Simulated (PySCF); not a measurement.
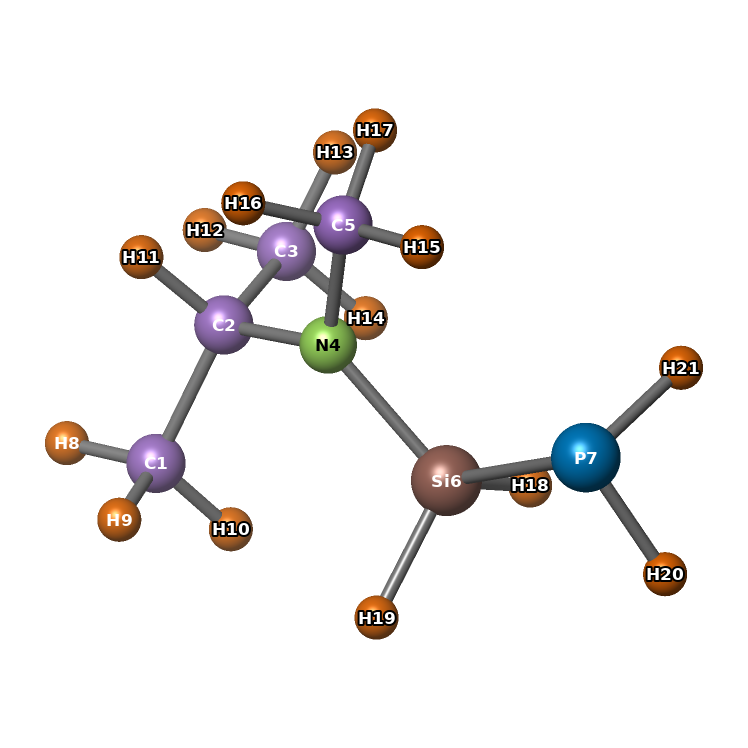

The computed structure is the end point of a GFN2-xTB optimisation. No frequency run is at hand to confirm it as a minimum. Electric field gradients from the ground-state density, PBE0/pcSseg-1 (PySCF 2.14.0), non-relativistic apart from any core potentials.

Give the largest field-gradient component, the quadrupole coupling constant and the asymmetry for 14N at N4 (Q = 20.44 mb).

| atom | V_zz (a.u.) | e²qQ/h (MHz) | η |
| --- | --- | --- | --- |
| N4 | −1.174 | −5.64 | 0.28 |

The geometry is semi-empirical. Around P, Si such bond lengths and angles can be off by a tenth of an ångström or more and by several degrees, and values that hang on the shape move with them.

Time and hardware: the PBE0/pcSseg-1 NMR shielding run behind this (21 atoms in its input) took 37 s (wall time) on one thread of Arm Neoverse V2, with a peak memory of 0.93 GiB. The host was shared, so the time is rough.
